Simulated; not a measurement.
The calculation's input:

```
crystal:
  periodic: [false, false, false]
  atoms:
    - { symbol: Al, position_ang: [-0.042546, -0.400454, 0.124066] }
    - { symbol: H, position_ang: [-0.282253, -0.400239, 1.67644] }
    - { symbol: O, position_ang: [1.601511, -0.376647, -0.367706] }
    - { symbol: H, position_ang: [1.843079, -0.391942, -1.307079] }
    - { symbol: O, position_ang: [-1.273157, -0.561296, -1.066032] }
    - { symbol: H, position_ang: [-2.216563, -0.583889, -0.842926] }
    - { symbol: S, position_ang: [-0.092551, 2.73595, 1.56594] }
    - { symbol: H, position_ang: [1.262745, 2.621242, 1.448087] }
    - { symbol: H, position_ang: [-0.181765, 1.429774, 2.03221] }
basis:
  gaussian: { orbitals: def2-SVP }
hamiltonian:
  xc: pbe
  dispersion: d4
relax:
  f_tol: 0.03
  max_steps: 50
output:
  orbitals: {}
```

Command:

```sh
dft run input.yaml --threads 2 --pin off --max-ram 3072MiB --backend cpu --events-out ev --progress --plain --runs-dir out
```

The fields are those of the relaxed geometry.

Method: RKS PBE-D4/def2-SVP.

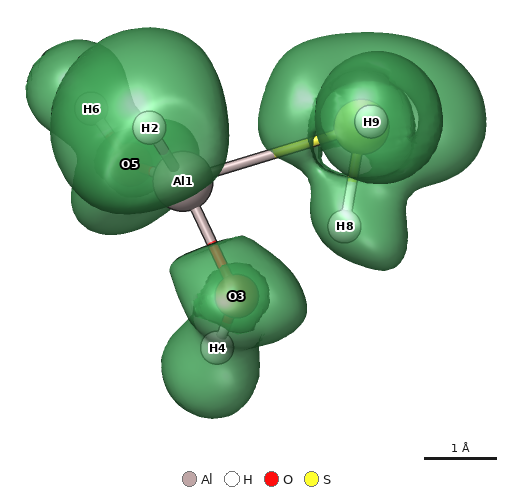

AlH$_{5}$O$_{2}$S. Isosurface of the electron localisation function at 0.75 (green), seen at a tilt. Core shells and regions of very low density are left out.

Where are the electrons localised?

Answer. At this value the surface marks out one region around a hydrogen nucleus, two joined regions spread over several atoms (H, O), in which their bonds and any lone pairs are merged and one joined region spread over several atoms (H, S), in which their bonds and any lone pairs are merged.

Values along some short contacts:
Al–O (1.73 Å): the ELF peaks at about 0.90 in the valence shell of O, 0.6 Å from its nucleus, and is about 0.45 at the midpoint. Al–S (2.61 Å): the ELF peaks at about 0.90 in the valence shell of S, 0.9 Å from its nucleus, and is about 0.75 at the midpoint.

Cost: the PBE-D4/def2-SVP relaxation behind this (9 atoms in its input) took 18 s of wall time on 2 threads of Arm Neoverse V2, with a peak memory of 0.13 GiB. The host was shared, and the program was a development build.
